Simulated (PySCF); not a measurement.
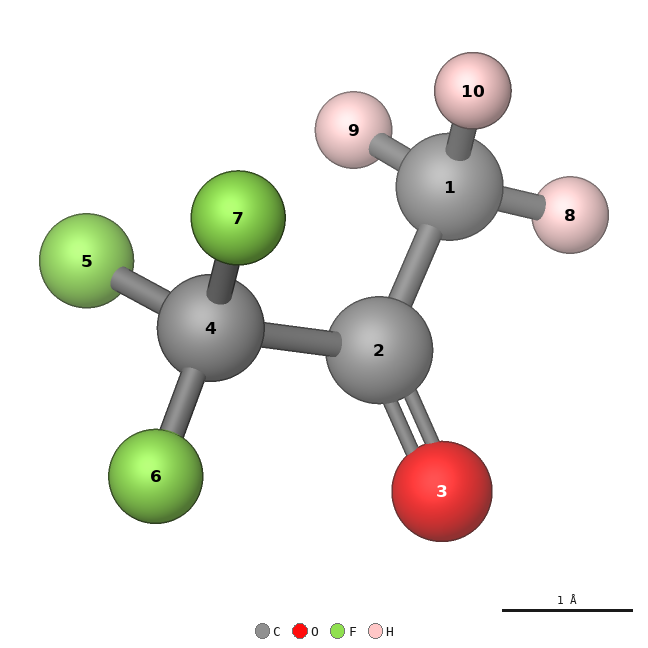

Orthographic view. Distant atoms are faded towards the background colour. The geometry was computed by an optimisation with PBE0-D3(BJ)/def2-SVP. No frequency run is at hand to confirm it as a minimum.

Write a MOL file (V2000) with the atoms in numerical order, bonds sorted by atom number with the orders drawn, and coordinates in the frame of the picture: x right, y up, z towards the viewer, origin at the mean position.

```
C3H3F3O
                    3D

 10  9  0  0  0  0  0  0  0  0999 V2000
    0.8800    0.6800   -0.7000 C   0  0  0  0  0  0  0  0  0  0  0  0
    0.3300   -0.5800   -0.1100 C   0  0  0  0  0  0  0  0  0  0  0  0
    0.8200   -1.6700   -0.2200 O   0  0  0  0  0  0  0  0  0  0  0  0
   -0.9700   -0.4100    0.7100 C   0  0  0  0  0  0  0  0  0  0  0  0
   -1.9200    0.1100   -0.0600 F   0  0  0  0  0  0  0  0  0  0  0  0
   -1.3900   -1.5600    1.2000 F   0  0  0  0  0  0  0  0  0  0  0  0
   -0.7500    0.4400    1.7200 F   0  0  0  0  0  0  0  0  0  0  0  0
    1.8100    0.4600   -1.2400 H   0  0  0  0  0  0  0  0  0  0  0  0
    0.1400    1.1200   -1.3900 H   0  0  0  0  0  0  0  0  0  0  0  0
    1.0600    1.4200    0.0900 H   0  0  0  0  0  0  0  0  0  0  0  0
  1  2  1  0
  1  8  1  0
  1  9  1  0
  1 10  1  0
  2  3  2  0
  2  4  1  0
  4  5  1  0
  4  6  1  0
  4  7  1  0
M  END
```

Timing: the PBE0-D3(BJ)/def2-SVP geometry optimisation behind this (10 atoms in its input) took 39 s (wall time) on one thread (processor not recorded).
